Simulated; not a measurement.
# Ta2NO: levels at named points, part 2 of 2

Aim: the gap, band edges and levels at named points of Ta2NO.

DFT PBEsol, scalar-relativistic, plane waves, PAW. The steps go on from the part before.

## Step 4: The relaxation

Contents of input.yaml:

```yaml
crystal:
  lattice:
    - [-4.4552726893, -0.4928379493, 4.3666103766]
    - [-4.9481106385, -4.9481106385, 0.0]
    - [-0.4928379493, -4.4552726893, 4.3666103766]
  atoms:
    - { symbol: Ta, position: [0.2603967837, 0.7396032163, 0.2603967837] }
    - { symbol: Ta, position: [0.2603967837, 0.2396032163, 0.2603967837] }
    - { symbol: Ta, position: [0.2660976365, 0.75, 0.7339023635] }
    - { symbol: Ta, position: [0.2565259187, 0.25, 0.7434740813] }
    - { symbol: Ta, position: [0.7434740813, 0.75, 0.2565259187] }
    - { symbol: Ta, position: [0.7339023635, 0.25, 0.2660976365] }
    - { symbol: Ta, position: [0.7396032163, 0.7603967837, 0.7396032163] }
    - { symbol: Ta, position: [0.7396032163, 0.2603967837, 0.7396032163] }
    - { symbol: O, position: [0.0, 0.5, 0.0] }
    - { symbol: O, position: [0.0, 0.0, 0.0] }
    - { symbol: O, position: [0.0, 0.5, 0.5] }
    - { symbol: "N", position: [0.0, 0.0, 0.5] }
    - { symbol: "N", position: [0.5, 0.5, 0.0] }
    - { symbol: O, position: [0.5, 0.0, 0.0] }
    - { symbol: "N", position: [0.5, 0.5, 0.5] }
    - { symbol: "N", position: [0.5, 0.0, 0.5] }
basis:
  ecutwfc: 420
kpoints:
  mp_grid: { grid: [8, 8, 8] }
hamiltonian:
  xc: pbesol
scf:
  occupations: { method: gaussian, width: 0.1 }
output:
  forces: true
  stress: true
  eigenvalues: true
  write_density: true
  write_potential: true
  elf: true
  volumetric_format: npy
relax:
  adjacent_minimum: "off"
  f_tol: 0.005
  max_steps: 80
  cell: { stress_tol: 0.05 }
```

On the command line:

```
> dft run input.yaml --threads 4 --pin off --max-ram 10240MiB --backend cpu --events-out ev --progress --plain --runs-dir out
```

Log:

```text
Warning: RAYON_NUM_THREADS=4 ignored (pool sized by the plan → 4); use --threads N
Engine: dft, x86_64-unknown-linux-gnu
Pseudopotentials: kind: paw
Pseudopotential: Ta, paw, valence charge 13, recommended cutoff 420 eV (normal), Ta.paw
Pseudopotential: O, paw, valence charge 6, recommended cutoff 420 eV (normal), O.paw
Pseudopotential: N, paw, valence charge 5, recommended cutoff 420 eV (normal), N.paw
Functional definition: PBEsol
  exchange = pbesol_x
  correlation = pbesol_c
Crystal: 16 atoms, lattice volume = 171.228 Å³
Basis set: ecut = 420 eV, 3381 PW (Γ), exchange–correlation on 90×96×90 points (8 copies of the dense FFT grid, shifted against one another)
Bands: 90, of which v1, the nominal top of the filled ones, is band 74 counted from 1 (73 counted from 0)
Symmetry: 8 space group operations
Space group: Imma (ITA 74), of the structure as read, at distance tolerance 5.6e-5 Å
k-points: 95 of 512
Non-local potential: Ta, projectors of the file, l = 0: 3, l = 1: 2, l = 2: 2, l = 3: 1
Non-local potential: O, projectors of the file, l = 0: 2, l = 1: 2, l = 2: 1
Non-local potential: N, projectors of the file, l = 0: 2, l = 1: 2, l = 2: 1
PAW form: soft (Blöchl's): semilocal exchange-correlation on the pseudo side does not see the compensation charge
PAW frozen core: Ta, regenerated for the run's functional, and the local potential with it (the file was generated under x = pbe(κ = 0.804, μ = 0.2195149727645171), c = pbe(β = 0.06672455060314922))
PAW frozen core: O, regenerated for the run's functional, and the local potential with it (the file was generated under x = pbe(κ = 0.804, μ = 0.2195149727645171), c = pbe(β = 0.06672455060314922))
PAW frozen core: N, regenerated for the run's functional, and the local potential with it (the file was generated under x = pbe(κ = 0.804, μ = 0.2195149727645171), c = pbe(β = 0.06672455060314922))
PAW one-centre angular grid: Ta, 590 points (default); XC on 64 Gauss nodes
PAW one-centre angular grid: O, 110 points (default); XC on 64 Gauss nodes
PAW one-centre angular grid: N, 110 points (default); XC on 64 Gauss nodes
Initial density: superposition of atomic densities (neutral atoms: chi_scale 0, normalization atom), corrected by the library's trained network
Initial wavefunctions: pseudopotential atomic-orbital guess
Functional: x = pbesol(κ = 0.804, μ = 0.12345679012345678), c = pbesol(β = 0.046)
SCF iter   1: F=—  HF=-82217.112823 eV  |F-HF|=—  |Δ(HF+E_count)|=         —  Δρ=1.96e-2  dr2=5.70e-1  ethr=1.77e-3  ⟨swp⟩=5.5  Hψ=33044  notcnv=0
preconditioner: auto → Kerker (q_TF=auto, 2.663 Å⁻¹)  [metal: Δε(μ)=0.006 eV  Ē_g=9.963 eV  σ=0.100 eV  W_gap=0.03  n_scr=54 (ndim 8)  ℏωp=26.0 eV  f_vac=0.000  D(μ)=6.69/eV (n_scr^D=54)]
SCF iter   2: F=—  HF=-82217.000496 eV  |F-HF|=—  |Δ(HF+E_count)|=   1.12e-1  Δρ=7.33e-3  dr2=9.00e-2  ethr=3.85e-4  ⟨swp⟩=2.0  Hψ=13474  notcnv=0  defer=352
SCF iter   3: F=—  HF=-82216.980372 eV  |F-HF|=—  |Δ(HF+E_count)|=   2.01e-2  Δρ=2.15e-3  dr2=8.97e-3  ethr=6.08e-5  ⟨swp⟩=2.0  Hψ=10951  notcnv=0  defer=352
SCF iter   4: F=—  HF=-82216.977844 eV  |F-HF|=—  |Δ(HF+E_count)|=   2.53e-3  Δρ=4.15e-4  dr2=3.70e-4  ethr=6.06e-6  ⟨swp⟩=2.0  Hψ=10999  notcnv=0  defer=352
SCF iter   5: F=—  HF=-82216.977772 eV  |F-HF|=—  |Δ(HF+E_count)|=   7.17e-5  Δρ=1.55e-4  dr2=4.88e-5  ethr=2.50e-7  ⟨swp⟩=2.0  Hψ=11621  notcnv=0  defer=352
SCF iter   6: F=—  HF=-82216.977721 eV  |F-HF|=—  |Δ(HF+E_count)|=   5.17e-5  Δρ=3.73e-5  dr2=4.21e-6  ethr=3.29e-8  ⟨swp⟩=2.0  Hψ=12449  notcnv=0  defer=707
SCF iter   7: F=—  HF=-82216.977720 eV  |F-HF|=—  |Δ(HF+E_count)|=   9.83e-7  Δρ=1.16e-5  dr2=3.02e-7  ethr=2.84e-9  ⟨swp⟩=2.0  Hψ=11680  notcnv=0  defer=711
SCF iter   8: F=-82216.977720 eV  HF=-82216.977720 eV  |F-HF|=2.33e-8  |Δ(HF+E_count)|=   7.15e-8  Δρ=3.68e-6  dr2=3.13e-8  ethr=6.76e-11  ⟨swp⟩=15.4  Hψ=59882  notcnv=0
SCF 1 converged in 8 iterations: F = -82216.977720 eV  dr2 = 3.13e-8
relax step   1: F+E_penalty+E_count = -82216.97771970 eV  Δ(F+E_penalty+E_count) = +0.000e0 eV  max|allowed force component| = 3.044e-2 eV/Å  Δτ_max = 0.0000 Å  P = -0.049 GPa  Ω = 171.228 Å³  (8 SCF iters, dr2 threshold 1.00e-7 eV, accepted)
[... from here on, the SCF cycles and remarks between the steps are left out ...]
relax step   2: F+E_penalty+E_count = -82216.97509085 eV  Δ(F+E_penalty+E_count) = +2.629e-3 eV  max|allowed force component| = 5.018e-2 eV/Å  Δτ_max = 0.0018 Å  P = +0.798 GPa  Ω = 170.781 Å³  energy of the carried Pulay correction = +1.600e-3 eV  (6 SCF iters, dr2 threshold 1.60e-6 eV, rejected (line search))
relax step   3: F+E_penalty+E_count = -82216.98428818 eV  Δ(F+E_penalty+E_count) = -6.568e-3 eV  max|allowed force component| = 2.366e-2 eV/Å  Δτ_max = 0.0020 Å  P = +0.017 GPa  Ω = 171.197 Å³  energy of the carried Pulay correction = +1.138e-4 eV  (8 SCF iters, accepted)
relax step   4: F+E_penalty+E_count = -82216.98471303 eV  Δ(F+E_penalty+E_count) = -4.249e-4 eV  max|allowed force component| = 5.096e-3 eV/Å  Δτ_max = 0.0029 Å  P = +0.119 GPa  Ω = 171.128 Å³  energy of the carried Pulay correction = +3.596e-4 eV  (6 SCF iters, dr2 threshold 7.68e-8 eV, accepted)
relax step   5: F+E_penalty+E_count = -82216.98437596 eV  Δ(F+E_penalty+E_count) = +3.371e-4 eV  max|allowed force component| = 3.111e-3 eV/Å  Δτ_max = 0.0003 Å  P = -0.063 GPa  Ω = 171.232 Å³  energy of the carried Pulay correction = -1.216e-5 eV  (6 SCF iters, accepted)
relax step   6: F+E_penalty+E_count = -82216.98450693 eV  Δ(F+E_penalty+E_count) = -1.310e-4 eV  max|allowed force component| = 2.781e-4 eV/Å  Δτ_max = 0.0003 Å  P = +0.000 GPa  Ω = 171.198 Å³  energy of the carried Pulay correction = +1.102e-4 eV  (6 SCF iters, accepted)
relax step   7: F+E_penalty+E_count = -82216.98447894 eV  Δ(F+E_penalty+E_count) = +2.799e-5 eV  max|allowed force component| = 2.911e-4 eV/Å  Δτ_max = 0.0000 Å  P = -0.000 GPa  Ω = 171.198 Å³  stress off target by 2.35e-2 GPa  SCF on the basis re-selected at this cell (its energy is not comparable with the rows above)  (8 SCF iters)
basis re-selected at this cell: Δ(F+E_penalty+E_count) = +2.799e-5 eV, ΔP = -0.000 GPa vs the last step (what re-selecting the basis moved, of the pressure what is left beyond the Pulay correction that the steps carried, after the strain that the cell walked since its last selection, with what the two solves' SCF thresholds leave and, on support functions, any second-order correction that the steps lacked; it is no measure of the basis error at this ecutwfc). This SCF's stress stands 2.35e-2 GPa from its target on what of the cell is left free (relax.cell.stress_tol is 5.00e-2 GPa) and its largest allowed force component is 2.91e-4 eV/Å (relax.f_tol is 5.00e-3 eV/Å): within both
SCF converged after 8 iterations
Free energy (F): -82216.984479 eV
Harris-Foulkes:  -82216.984479 eV  (|F-HF|=4.37e-11)
Internal energy: -82216.951724 eV  (E = F + TS)
E sigma→0 (E₀):  -82216.968102 eV
Entropy (-TS):   -0.032754 eV (-2.047 meV/atom)
Fermi energy:    21.300570 eV
--- Per-component energies (eV) ---
  E_band       = -385.154335
  E_kinetic    = 4190.594490
  E_local      = -5145.455103  (includes V_loc(G=0)·N_el)
  E_nonlocal   = 518.777693
  E_hartree    = 1761.474300
  E_xc         = -2277.295623
  E_vxc        = -2324.714551  (∫ρ·V_xc dr)
  E_paw        = -67284.508510  (= ΣΔE_a)
  E_vpaw       = -1147.316372  (= ΣTr[D̂ρ^β])
  E_aug_tail   = 0.010905  (compensation charges beyond the density's cutoff)
  E_ewald      = -13982.512596
  E_core_change = 1.962719  (= ΣΔE_core)
  E_smearing   = -0.032754  (= −TS)
  E_closure    = -0.000000  (closes the sum)
  Σ components = -82216.984479   (vs F -82216.984479, Δ=0.00e0)
--- Forces (eV/Å), atoms counted from 1 ---
  atom   1  Ta    -0.00000000    -0.00000000     0.00004084
  atom   2  Ta    -0.00000000    -0.00000000     0.00004084
  atom   3  Ta    -0.00029106     0.00029106    -0.00000000
  atom   4  Ta     0.00004868    -0.00004868    -0.00000000
  atom   5  Ta    -0.00004868     0.00004868     0.00000000
  atom   6  Ta     0.00029106    -0.00029106     0.00000000
  atom   7  Ta     0.00000000     0.00000000    -0.00004084
  atom   8  Ta     0.00000000     0.00000000    -0.00004084
  atom   9  O     -0.00000000    -0.00000000     0.00000000
  atom  10  O      0.00000000     0.00000000     0.00000000
  atom  11  O      0.00000000    -0.00000000    -0.00000000
  atom  12  N      0.00000000     0.00000000     0.00000000
  atom  13  N     -0.00000000     0.00000000     0.00000000
  atom  14  O     -0.00000000     0.00000000     0.00000000
  atom  15  N      0.00000000     0.00000000     0.00000000
  atom  16  N      0.00000000     0.00000000    -0.00000000
  max |Σ_I F_I| component: 2.17e-19 eV/Å
--- Stress (GPa, compression-positive) ---
       -0.003464       0.020086       0.000000
        0.020086      -0.003464       0.000000
        0.000000       0.000000       0.006834
  P = ⅓ Tr σ = -0.0000 GPa (-0.000 kbar)
--- Band table (eV; the first three rows and the last of 95) ---
  k-point 0: bands = ["-47.9512", "-47.9153", "-47.9143", "-47.8867", "-47.8509", "-47.8474", "-47.7519", "-47.7480", "-15.2458", "-15.1364", "-15.1262", "-15.0279", "-15.0152", "-15.0041", "-15.0018", "-14.7751", "-14.5391", "-14.5172", "-14.5011", "-14.4766", "-14.4590", "-14.4374", "-14.3986", "-14.3928", "-14.3467", "-14.2816", "-14.2576", "-14.2167", "-13.9393", "-13.8527", "-13.7846", "-13.7338", "-1.4866", "-0.3069", "-0.1995", "-0.0690", "3.8569", "4.5205", "4.5445", "5.8726", "10.3282", "10.3736", "10.6116", "10.9020", "12.0392", "12.1917", "12.4744", "12.9238", "13.3305", "13.3589", "13.3887", "13.7468", "13.8889", "14.1805", "14.9988", "15.2194", "15.3076", "15.3581", "15.4296", "15.7417", "15.9737", "16.0096", "16.0664", "16.6868", "16.8017", "17.0250", "17.3848", "17.6553", "18.1645", "19.8018", "19.8100", "21.2556", "21.3330", "21.7308", "21.8219", "21.8572", "21.9475", "22.0936", "22.4600", "22.5988", "22.8221", "23.3183", "23.4512", "23.4838", "23.4994", "24.1068", "24.2805", "24.2852", "24.4131", "24.5669"]
[... 3 lines left out ...]
--- Relaxed structure (6 steps of the walk, 5 accepted, 1 SCFs on fresh bases) ---
  F+E_penalty+E_count = -82216.98447894 eV   max|allowed force component| = 2.911e-4 eV/Å   (the final SCF, on the basis selected at the relaxed cell)
  cell:  # Å, volume = 171.1976 Å³
    - [-4.45935708993249, -0.5113781454381009, 4.361865787668053]
    - [-4.970735235320645, -4.970735235320645, -5.691757942999433e-11]
    - [-0.5113781454381009, -4.45935708993249, 4.361865787668053]
  atoms:
    - { symbol: Ta, position: [0.25985845769824195, 0.7401415423017578, 0.25985845769824195] }
    - { symbol: Ta, position: [0.25985845769824206, 0.24014154230175783, 0.25985845769824206] }
    - { symbol: Ta, position: [0.2666210768273863, 0.7499999999999998, 0.7333789231726138] }
    - { symbol: Ta, position: [0.25641457262262446, 0.25, 0.7435854273773754] }
    - { symbol: Ta, position: [0.7435854273773757, 0.75, 0.2564145726226245] }
    - { symbol: Ta, position: [0.7333789231726137, 0.2500000000000001, 0.2666210768273862] }
    - { symbol: Ta, position: [0.7401415423017581, 0.7598584576982418, 0.7401415423017581] }
    - { symbol: Ta, position: [0.740141542301758, 0.2598584576982419, 0.740141542301758] }
    - { symbol: O, position: [5.2676124115949426e-17, 0.49999999999999994, 5.2676124115949426e-17] }
    - { symbol: O, position: [-1.3352349829803458e-21, -1.5896671224489436e-21, 1.3352349829597199e-21] }
    - { symbol: O, position: [1.3877787807814457e-16, 0.5, 0.4999999999999999] }
    - { symbol: N, position: [0.0, 0.0, 0.5] }
    - { symbol: N, position: [0.4999999999999999, 0.5, 1.3877787807814457e-16] }
    - { symbol: O, position: [0.5, 0.0, 0.0] }
    - { symbol: N, position: [0.49999999999999994, 0.49999999999999994, 0.49999999999999994] }
    - { symbol: N, position: [0.5, -1.1102230246251565e-16, 0.5] }
```

It took 5.8 min on 4 threads of AMD EPYC (Zen 3), shared host; peak memory 1.5 GiB.

The steps of the relaxation:

```csv
step,E - E(step 1) (eV/cell),largest force component (eV/Å),pressure (GPa),volume (Å³)
1,0.0000,0.0304,-0.05,171.23
2,0.0026,0.0502,0.80,170.78
3,-0.0066,0.0237,0.02,171.20
4,-0.0070,0.0051,0.12,171.13
5,-0.0067,0.0031,-0.06,171.23
6,-0.0068,0.0003,0.00,171.20
7,-0.0068,0.0003,0.00,171.20
```

Step 1 is the start. Step 7 repeats the geometry before it on a plane-wave basis chosen anew for that cell, so its energy need not be comparable with the rows above. Step 2 was tried and not accepted.

Lengths and angles in the start's conventional setting:

|  | before | after | change |
| --- | --- | --- | --- |
| a (Å) | 6.998 | 7.030 | +0.5 % |
| b (Å) | 8.733 | 8.724 | -0.1 % |
| c (Å) | 5.604 | 5.583 | -0.4 % |
| volume (Å³/atom) | 10.70 | 10.70 | 0.0 % |
| shortest distance (Å) | 2.093 | 2.095 | +0.1 % |
| space group (0.01 Å) | Imma | Imma | same |

The run keeps the 8 symmetry operations of the start, so it could not have lowered the symmetry.

Axes a, b and c in the maps are those of this run's conventional cell (a, b, c = 7.030, 8.724, 5.583 Å).

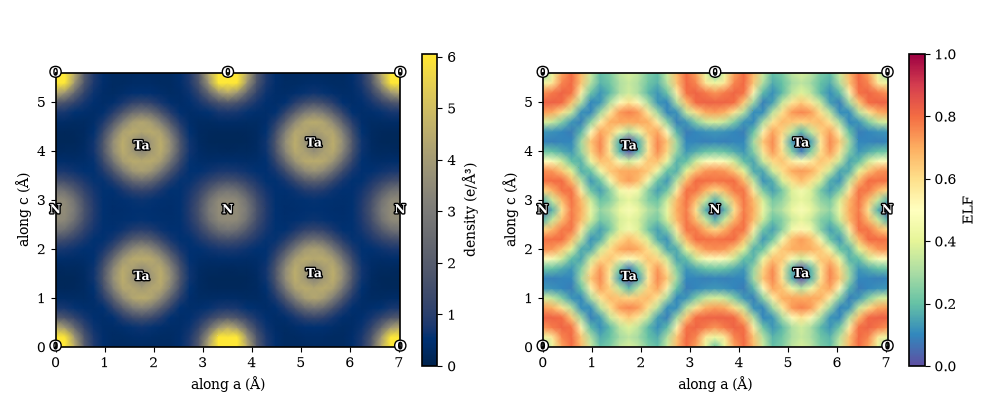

Density (left) and ELF (right) in a lattice plane of the grid's cell (edges 7.03 and 5.58 Å, at 0.000 of the third edge), which holds Ta and O and N. Only atoms in the plane are labelled; the density scale stops at 6.05 e/Å³. Both are smooth fields of the valence electrons: close to the nuclei they are not physical.

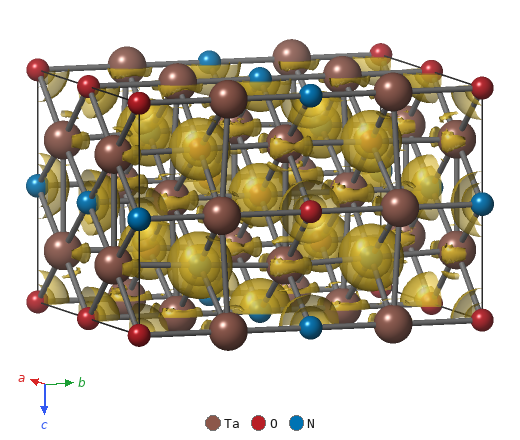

Surface of ELF = 0.75, drawn in one cell.

Maxima of ELF outside the ion cores: 0.82 in the shell around O, 0.6 Å from O; 0.81 in the shell around N, 0.6 Å from N; 0.49 on the Ta–Ta line, 1.4 Å from Ta.

## Step 5: Levels with PBEsol

Contents of input.yaml:

```yaml
crystal:
  lattice:
    - [-4.4593570899, -0.5113781454, 4.3618657877]
    - [-4.9707352353, -4.9707352353, -1.0e-10]
    - [-0.5113781454, -4.4593570899, 4.3618657877]
  atoms:
    - { symbol: Ta, position: [0.2598584577, 0.7401415423, 0.2598584577] }
    - { symbol: Ta, position: [0.2598584577, 0.2401415423, 0.2598584577] }
    - { symbol: Ta, position: [0.2666210768, 0.75, 0.7333789232] }
    - { symbol: Ta, position: [0.2564145726, 0.25, 0.7435854274] }
    - { symbol: Ta, position: [0.7435854274, 0.75, 0.2564145726] }
    - { symbol: Ta, position: [0.7333789232, 0.25, 0.2666210768] }
    - { symbol: Ta, position: [0.7401415423, 0.7598584577, 0.7401415423] }
    - { symbol: Ta, position: [0.7401415423, 0.2598584577, 0.7401415423] }
    - { symbol: O, position: [0.0, 0.5, 0.0] }
    - { symbol: O, position: [0.0, 0.0, 0.0] }
    - { symbol: O, position: [0.0, 0.5, 0.5] }
    - { symbol: "N", position: [0.0, 0.0, 0.5] }
    - { symbol: "N", position: [0.5, 0.5, 0.0] }
    - { symbol: O, position: [0.5, 0.0, 0.0] }
    - { symbol: "N", position: [0.5, 0.5, 0.5] }
    - { symbol: "N", position: [0.5, 0.0, 0.5] }
basis:
  ecutwfc: 420
kpoints:
  mp_grid: { grid: [8, 8, 8] }
  band_path:
    path: [[0.0, 0.0, 0.0], [0.125, 0.0, -0.125], [0.25, 0.0, -0.5]]
    npoints: 1
hamiltonian:
  xc: pbesol
scf:
  occupations: { method: gaussian, width: 0.1 }
  n_extra_bands: 11
output:
  forces: true
  stress: true
  eigenvalues: true
```

On the command line:

```
> dft run input.yaml --threads 4 --pin off --max-ram 10240MiB --backend cpu --events-out ev --progress --plain --runs-dir out
```

Log (excerpt; [...] marks lines left out):

```text
Warning: RAYON_NUM_THREADS=4 ignored (pool sized by the plan → 4); use --threads N
scf.n_extra_bands = 11 over 74 filled bands (N_el = 148.0): the run solves 85 bands
[...]
[... 5 set-up lines as earlier in the session ...]
[...]
Crystal: 16 atoms, lattice volume = 171.198 Å³
Basis set: ecut = 420 eV, 3377 PW (Γ), exchange–correlation on 90×96×90 points (8 copies of the dense FFT grid, shifted against one another)
Bands: 85, of which v1, the nominal top of the filled ones, is band 74 counted from 1 (73 counted from 0)
[... 2 set-up lines as earlier in the session ...]
[...]
NSCF: frozen V_eff on 3 k-points
SCF converged after 8 iterations
Free energy (F): -82216.984479 eV
[...]
E sigma→0 (E₀):  -82216.968102 eV
Entropy (-TS):   -0.032754 eV (-2.047 meV/atom)
Fermi energy:    21.300573 eV
[...]
--- Forces (eV/Å), atoms counted from 1 ---
  atom   1  Ta    -0.00000000    -0.00000000     0.00000599
  atom   2  Ta    -0.00000000    -0.00000000     0.00000599
  atom   3  Ta    -0.00026664     0.00026664    -0.00000000
  atom   4  Ta     0.00006873    -0.00006873    -0.00000000
  atom   5  Ta    -0.00006873     0.00006873     0.00000000
  atom   6  Ta     0.00026664    -0.00026664     0.00000000
  atom   7  Ta     0.00000000     0.00000000    -0.00000599
  atom   8  Ta     0.00000000     0.00000000    -0.00000599
[...]
--- Stress (GPa, compression-positive) ---
       -0.003569       0.020073       0.000000
        0.020073      -0.003569       0.000000
        0.000000       0.000000       0.006697
  P = ⅓ Tr σ = -0.0001 GPa (-0.001 kbar)
--- Band table (eV; the first three rows and the last of 95) ---
[...]
```

Wall time 49 s (4 threads of AMD EPYC (Zen 3), shared host); peak memory 1.3 GiB.

Levels at named points, in eV from the top of the last band filled by count:

| point | band 72 | band 73 | band 74 | band 75 | band 76 | band 77 |
| --- | --- | --- | --- | --- | --- | --- |
| Γ | -0.54 | -0.46 | -0.07 | 0.02 | 0.06 | 0.15 |
| top* | -1.16 | -0.18 | 0.00 | 0.15 | 0.24 | 0.46 |
| bottom* | -1.55 | -1.34 | -1.11 | -0.99 | -0.58 | 0.45 |

* Points where the relaxation's level has its edges, typed into the path; another level's edges can lie beside them.

## Step 6: The ladder

```
 level  k mesh  gap (eV)  least direct gap (eV)               top at            bottom at  CPU time (s)
PBEsol   8×8×8      0.00                   0.00  (0.12, 0.00, -0.12)  (0.25, 0.00, -0.50)           190
```

Gaps are by band count over the mesh and the named points; a gap of 0 means that the bands overlap or touch.

## Step 7: Results

This closing draws on all 2 parts. Changes of volume or cell count from the first structure of part 1.

| quantity | value |
| --- | --- |
| relaxed cell (conventional) | a = 7.030 Å, b = 8.724 Å, c = 5.583 Å, α = 90.00°, β = 90.00°, γ = 90.00° |
| space group (0.01 Å) | Imma (No. 74) |
| volume | 10.70 Å³/atom |
| formation energy (elements from runs with the same settings, not shown) | -1.12 eV/atom |
| gap, PBEsol | 0.00 eV |

What this shows: The relaxed volume is 5.6 % larger than at the start. The shape changed too: the edges of the input's cell moved by +2.3, +14.9, +2.3 %. At PBEsol the bands touch or overlap. The runs treat Ta without spin-orbit coupling.
